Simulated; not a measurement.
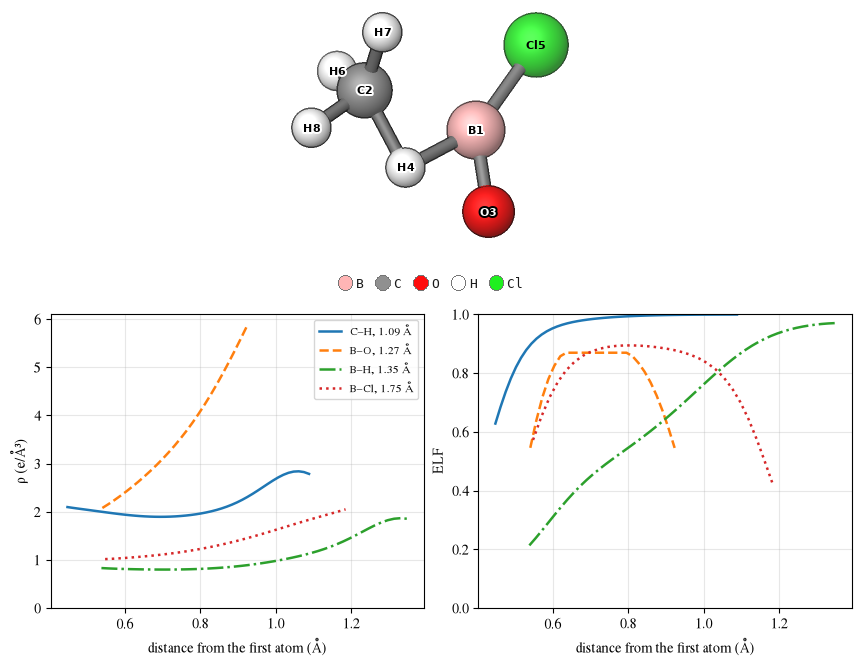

Figure. CH₄BClO. Total electron density and ELF along straight lines between neighbouring atoms. The curves leave out the atomic cores. The structure is drawn too.

A transition-state structure; geometry: PBE0-D4/def2-TZVP.

Level of theory: RKS PBE0-D4/def2-TZVPP.

Input file:

```
crystal:
  periodic: [false, false, false]
  atoms:
    - {symbol: B, position_ang: [-0.628649, -0.352449, -0.730051]}
    - {symbol: C, position_ang: [0.464776, 0.320170, 0.555427]}
    - {symbol: O, position_ang: [-0.461424, -1.606229, -0.873927]}
    - {symbol: H, position_ang: [0.301459, -0.884289, 0.085357]}
    - {symbol: Cl, position_ang: [-1.622027, 0.914354, -1.428233]}
    - {symbol: H, position_ang: [-0.263394, 0.759208, 1.233982]}
    - {symbol: H, position_ang: [1.009893, 1.070279, -0.013357]}
    - {symbol: H, position_ang: [1.199267, -0.221045, 1.170800]}
basis:
  gaussian: {orbitals: def2-TZVPP}
hamiltonian: {xc: pbe0, dispersion: d4}
output: {orbitals: {seedname: orbitals}}
```

Command:

```sh
dft run in.yaml --threads 2 --pin off --events-out ev --progress --plain --max-ram 4352MiB
```

> What can be read from the curves?

C–H (1.09 Å): ρ is about 2 e/Å³ halfway; the ELF climbs to about 1 towards the hydrogen, as it does in any bond to H: a covalent bond by its length.
B–O (1.27 Å): ρ at the midpoint is about 2.6 e/Å³; the ELF peaks at about 0.85 between the atoms; a short, strongly polar bond.
B–H (1.35 Å): ρ at the midpoint is about 0.8 e/Å³; the ELF climbs to about 0.95 towards the hydrogen.
B–Cl (1.75 Å): ρ is about 1.4 e/Å³ halfway; the ELF peaks at about 0.90 between the atoms; a shared but strongly polarised pair.

Time and hardware: the PBE0-D4/def2-TZVPP run behind this (8 atoms in its input) took 1.6 s (wall time) on 2 threads of Intel Xeon 6975P-C. The host was shared, and the program was a development build.
